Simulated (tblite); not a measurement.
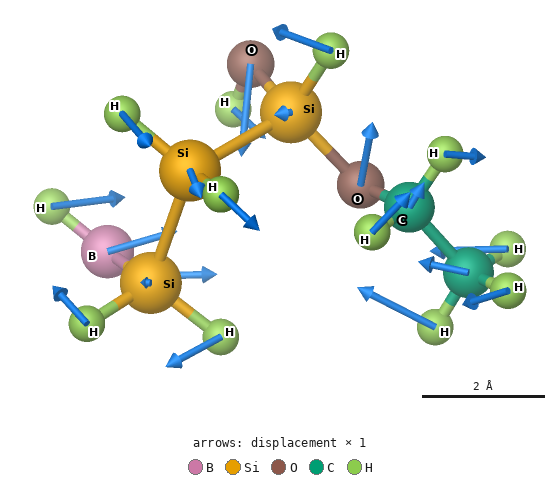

This is a relaxation of C2H13BO2Si3. The starting structure is drawn; blue arrows show the displacements, at their true length. The two geometries are superimposed by the best rigid fit.

A ball-and-stick model, seen at a tilt.

These are results of GFN2-xTB geometry optimisation, gas phase in tblite, not measurements. 

### What happened in the run?

After 268 geometry steps the energy has fallen by 33.7 kcal/mol. The largest move after the best rigid fit is that of an O atom, 1.54 Å. Largest moves by element: O 1.54 Å, H 1.46 Å, B 1.20 Å, C 0.88 Å, Si 0.68 Å. Near-neighbour distances that change, for instance: B–O 3.888 → 1.653 Å, Si–Si 2.241 → 2.351 Å, O–Si 1.728 → 1.627 Å, Si–Si 2.238 → 2.306 Å. New bonds form: B–O (3.89 → 1.65 Å). Bond angles that change, for instance: Si–Si–H 108.8° → 136.0°, Si–O–C 109.2° → 130.9°, O–Si–H 110.4° → 94.9°. Among other motions, torsion angles change about C–O by about 110°, O–Si by about 110°, O–Si by about 105°.

Timing: the GFN2-xTB geometry optimisation behind this (21 atoms in its input) took 5 s of wall time on one thread of Arm Neoverse N1, with a peak memory of 0.18 GiB. The host was shared, so the time is rough.
